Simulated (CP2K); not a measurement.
**CH4OZn (SMILES [CH3][Zn][OH]): PM3**

What is the energy change on altering one bond length of CH4OZn at PM3? 

The results are computed with CP2K 2026.2.

4 further runs of the same task are left out: 3 that didn't finish, 1 set aside as unsound or not needed. Runs told in other sessions of the task aren't counted.

**1. The molecule**

CH4OZn: 7 atoms, total charge 0, spin state singlet. As SMILES, `[CH3][Zn][OH]`. The coordinates come from a PBE0-D4/def2-TZVP relaxation.

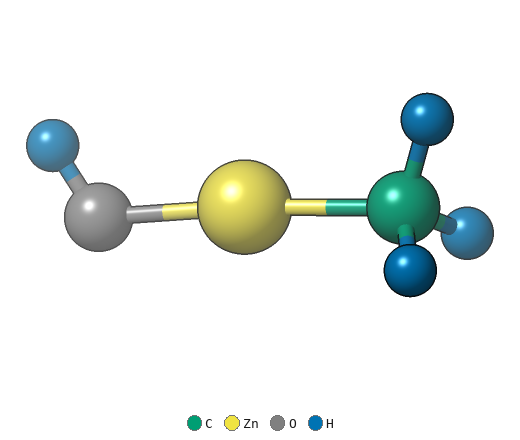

The structure, seen from a chosen angle (carbon teal, zinc yellow, oxygen grey, hydrogen blue).

**2. The energy at PM3**

molecule.inp reads:

```
&FORCE_EVAL
  METHOD Quickstep
  &DFT
    CHARGE 0
    MULTIPLICITY 1
    &QS
      METHOD PM3
      EPS_DEFAULT 1.0E-10
      &SE
        &COULOMB
          CUTOFF [angstrom] 50
          RC_RANGE [angstrom] 0
        &END COULOMB
        &EXCHANGE
          CUTOFF [angstrom] 50
          RC_RANGE [angstrom] 0
        &END EXCHANGE
      &END SE
    &END QS
    &POISSON
      PERIODIC NONE
      POISSON_SOLVER ANALYTIC
    &END POISSON
    &SCF
      SCF_GUESS ATOMIC
      EPS_SCF 1.0E-06
      MAX_SCF 150
      ADDED_MOS 4
      &DIAGONALIZATION
        ALGORITHM STANDARD
      &END DIAGONALIZATION
      &MIXING
        METHOD DIRECT_P_MIXING
        ALPHA 0.4
      &END MIXING
      &SMEAR ON
        METHOD FERMI_DIRAC
        ELECTRONIC_TEMPERATURE [K] 300
      &END SMEAR
    &END SCF
    &PRINT
      &MOMENTS
        PERIODIC F
        REFERENCE COM
        MAX_MOMENT 1
      &END MOMENTS
      &MO ON
        ENERGIES T
        OCCUPATION_NUMBERS T
        NDIGITS 6
        &EACH
          QS_SCF 0
        &END EACH
        ADD_LAST NUMERIC
      &END MO
      &HIRSHFELD OFF
      &END HIRSHFELD
    &END PRINT
  &END DFT
  &SUBSYS
    &CELL
      ABC [angstrom] 12.1 11 10.2
      PERIODIC NONE
    &END CELL
    &COORD
      C     -0.984000     0.656300    -0.330100
      Zn     0.573500    -0.400800     0.047300
      O      2.028700    -1.399800     0.276400
      H     -1.755800     0.047700    -0.805700
      H     -0.734800     1.481900    -0.999900
      H     -1.397000     1.075000     0.590000
      H      2.330400    -1.528500     1.176300
    &END COORD
    &TOPOLOGY
      &CENTER_COORDINATES
      &END CENTER_COORDINATES
    &END TOPOLOGY
  &END SUBSYS
&END FORCE_EVAL

&GLOBAL
  PROJECT molecule
  RUN_TYPE ENERGY
  PRINT_LEVEL MEDIUM
&END GLOBAL
```

On the command line:

```
$ OMP_NUM_THREADS=1 cp2k.psmp -i molecule.inp -o molecule.out
```

Standard output:

```text
CP2K| version string:                                       CP2K version 2026.2
[...]
 GLOBAL| Method name                                                        CP2K
[...]
 GLOBAL| Run type                                                         ENERGY
[...]
                             - Atoms:                                          7
[...]
                             - Spherical basis functions:                     16
[...]
 Number of electrons:                                                         16
[...]
     1 P_Mix/Diag. 0.40E+00    0.0     0.75379117       -14.2427847680 -1.42E+01
[...]
    15 DIIS/Diag.  0.26E-06    0.0     0.00000047       -18.4270150242 -1.05E-11
  *** SCF run converged in    15 steps ***
  Core-core repulsion energy [eV]:                            566.25826167498599
  Core Hamiltonian energy [eV]:                              -800.46387654055945
  Two-electron integral energy [eV]:                         -534.43792857481515
  Electronic energy [eV]:                                   -1067.68284082796708
  Electronic entropic energy:                                  -0.00000000000000
  Fermi energy:                                                -0.01685771526653
  Total energy [eV]:                                         -501.42457915298110
  Atomic reference energy [eV]:                               500.63490570844380
  Heat of formation [kcal/mol]:                               -18.21030368213115
[...]
 SE_DIPOLE| Moment [Debye]          0.88660479      -0.72492771      -1.11221679
 SE_DIPOLE| Derivative [a.u.]       0.00000000       0.00000000       0.00000000
 ENERGY| Total FORCE_EVAL ( QS ) energy [hartree]            -18.427015024161225
[...]
```

Wall time 0.26 s (1 thread of Arm Neoverse V1, shared host).

**3. The distorted shape at the same level**

Changes to molecule.inp since step 2:

```diff
@@ -1,6 +1,11 @@
+&GLOBAL
+  PROJECT molecule
+  RUN_TYPE ENERGY
+  PRINT_LEVEL MEDIUM
+&END GLOBAL
+
 &FORCE_EVAL
-  METHOD Quickstep
+  METHOD QS
   &DFT
-    CHARGE 0
-    MULTIPLICITY 1
+    ! Quickstep
     &QS
@@ -19,2 +24,3 @@
     &END QS
+    ! isolated system
     &POISSON
@@ -40,2 +46,3 @@
     &END SCF
+    ! extra output
     &PRINT
@@ -60,4 +67,5 @@
   &SUBSYS
+    ! vacuum box
     &CELL
-      ABC [angstrom] 12.1 11 10.2
+      ABC 12.8 11.5 10.3
       PERIODIC NONE
@@ -65,8 +73,8 @@
     &COORD
-      C     -0.984000     0.656300    -0.330100
-      Zn     0.573500    -0.400800     0.047300
+      C     -1.711623     1.155816    -0.444654
+      Zn    -0.154123     0.098716    -0.067254
       O      2.028700    -1.399800     0.276400
-      H     -1.755800     0.047700    -0.805700
-      H     -0.734800     1.481900    -0.999900
-      H     -1.397000     1.075000     0.590000
+      H     -2.483423     0.547216    -0.920254
+      H     -1.462423     1.981416    -1.114454
+      H     -2.124623     1.574516     0.475446
       H      2.330400    -1.528500     1.176300
@@ -79,7 +87 @@
 &END FORCE_EVAL
-
-&GLOBAL
-  PROJECT molecule
-  RUN_TYPE ENERGY
-  PRINT_LEVEL MEDIUM
-&END GLOBAL
```

On the command line:

```
$ OMP_NUM_THREADS=1 cp2k.psmp molecule.inp > molecule.out
```

Standard output:

```text
CP2K| version string:                                       CP2K version 2026.2
[...]
 GLOBAL| Method name                                                        CP2K
[...]
 GLOBAL| Run type                                                         ENERGY
[...]
                             - Atoms:                                          7
[...]
                             - Spherical basis functions:                     16
[...]
 Number of electrons:                                                         16
[...]
     1 P_Mix/Diag. 0.40E+00    0.0     0.78492774       -14.4562830304 -1.45E+01
[...]
    17 DIIS/Diag.  0.10E-06    0.0     0.00000013       -18.3313638236 -3.94E-12
  *** SCF run converged in    17 steps ***
  Core-core repulsion energy [eV]:                            506.83305110868838
  Core Hamiltonian energy [eV]:                              -798.31554823388478
  Two-electron integral energy [eV]:                         -414.67856098417980
  Electronic energy [eV]:                                   -1005.65482872597465
  Electronic entropic energy:                                  -0.00000000000000
  Fermi energy:                                                -0.09355536611108
  Total energy [eV]:                                         -498.82177761728633
  Atomic reference energy [eV]:                               500.63490570844380
  Heat of formation [kcal/mol]:                                41.81173038423277
[...]
 SE_DIPOLE| Moment [Debye]          3.60116478      -2.57641957      -0.55947294
 SE_DIPOLE| Derivative [a.u.]       0.00000000       0.00000000       0.00000000
 ENERGY| Total FORCE_EVAL ( QS ) energy [hartree]            -18.331363823567557
[...]
```

It took 0.26 s on 1 thread of Arm Neoverse V1, shared host.

**4. Results**

Level: PM3.

```
                                                          quantity           value
                                         first shape: total energy    -18.42702 Eh
                                        first shape: dipole moment          1.60 D
                                          first shape: HOMO energy       -11.18 eV
                                          first shape: LUMO energy         0.44 eV
                                        first shape: HOMO–LUMO gap        11.62 eV
                                    first shape: heat of formation  -18.2 kcal/mol
                                     distorted shape: total energy    -18.33136 Eh
                                    distorted shape: dipole moment          4.46 D
                                      distorted shape: HOMO energy        -9.61 eV
                                      distorted shape: LUMO energy        -1.65 eV
                                    distorted shape: HOMO–LUMO gap         7.96 eV
                                distorted shape: heat of formation   41.8 kcal/mol
energy change with the Zn2–O3 bond stretched from 1.780 to 2.670 Å        2.603 eV
```

What this shows: With the Zn2–O3 bond stretched from 1.780 to 2.670 Å the energy rises by 2.60 eV (60 kcal/mol). The first shape isn't relaxed at this level, so the change isn't measured from a minimum. A restricted reference can't describe the breaking bond well at this length.
